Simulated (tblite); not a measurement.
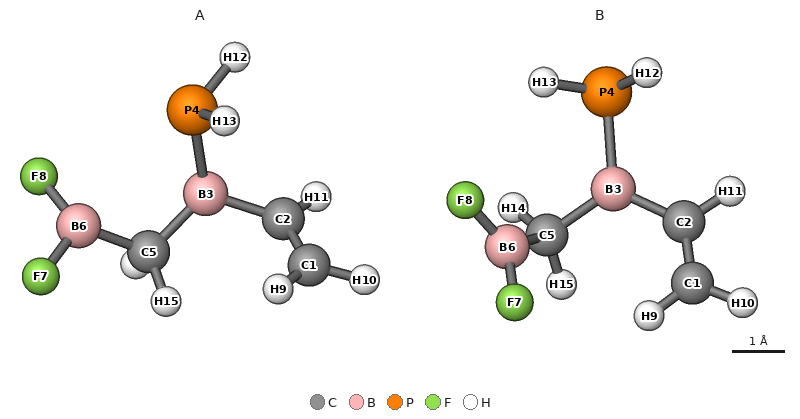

Two geometries of C₃H₇B₂F₂P, drawn at one scale. One is the start of a relaxation, the other its converged end. A ball-and-stick model, seen face on.

Computed with GFN2-xTB geometry optimisation, gas phase in tblite. 

**Which of the two is the end point?**

Structure B is the relaxed one. After 166 geometry steps the energy has fallen by 1.997 eV. H13 moves most after the best rigid fit: 2.57 Å. Largest moves by element: H 2.57 Å, F 1.81 Å, P 1.29 Å, B 0.79 Å, C 0.50 Å. Some distances before and after: B6–F7 1.449 → 1.321 Å, P4–H13 1.477 → 1.382 Å, P4–H12 1.464 → 1.383 Å, C5–H15 1.130 → 1.089 Å. Among the angles between lasting bonds that change: H12–P4–H13 105.2° → 95.9°, B3–P4–H13 107.3° → 99.3°, C5–B6–F7 115.9° → 123.6°.

Time and hardware: the GFN2-xTB geometry optimisation behind this (15 atoms in its input) needed 3.4 s (wall time) on one thread of Intel Xeon at 2.5 GHz, with a peak memory of 0.18 GiB. The host was shared with other jobs, which can slow a run.
